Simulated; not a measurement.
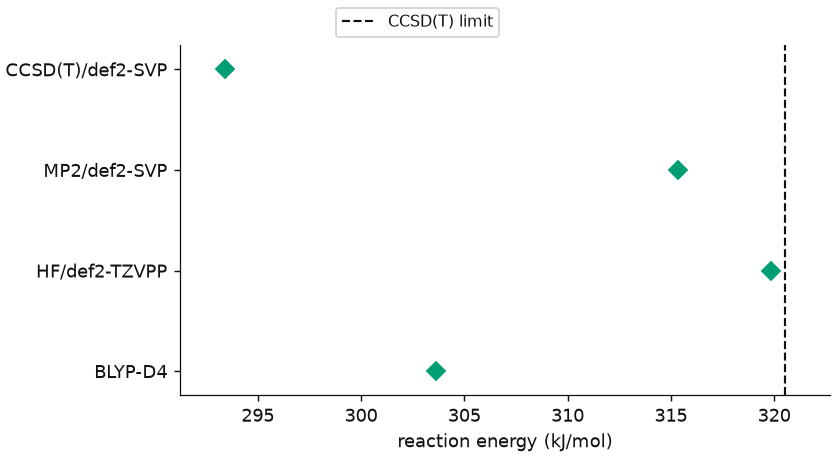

Electronic reaction energy of CH₆BFOSi (CB(F)O[SiH3]) → CH₄BFO (CB(O)F) + SiH₂ ([SiH2]) [singlet] (SMILES in brackets) at several levels (functionals in def2-TZVPP unless a basis is named), isolated molecules at PBE0-D4 triple-zeta geometries, minima by their frequencies, no zero-point or thermal terms. The line is frozen-core CCSD(T) at the basis limit (MP2 extrapolated from triple and quadruple zeta, plus CCSD(T) less MP2 in a smaller set). The distance of CCSD(T)/def2-SVP and MP2/def2-SVP to the limit includes basis error. The limit lies 7.5 kJ/mol from CCSD(T)/def2-TZVPP, so the line itself is uncertain by a part of that.

What range do the values span, the line included?

From 293.4 kJ/mol (CCSD(T)/def2-SVP) to 320.5 kJ/mol (CCSD(T) limit).

Give the values.

| level | kJ/mol | less CCSD(T) limit |
| --- | --- | --- |
| CCSD(T)/def2-SVP | 293.4 | −27.1 |
| MP2/def2-SVP | 315.4 | −5.2 |
| HF/def2-TZVPP | 319.9 | −0.7 |
| BLYP-D4 | 303.6 | −16.9 |
| CCSD(T) limit | 320.5 | 0.0 |

Caveats: one conformer of each flexible molecule.
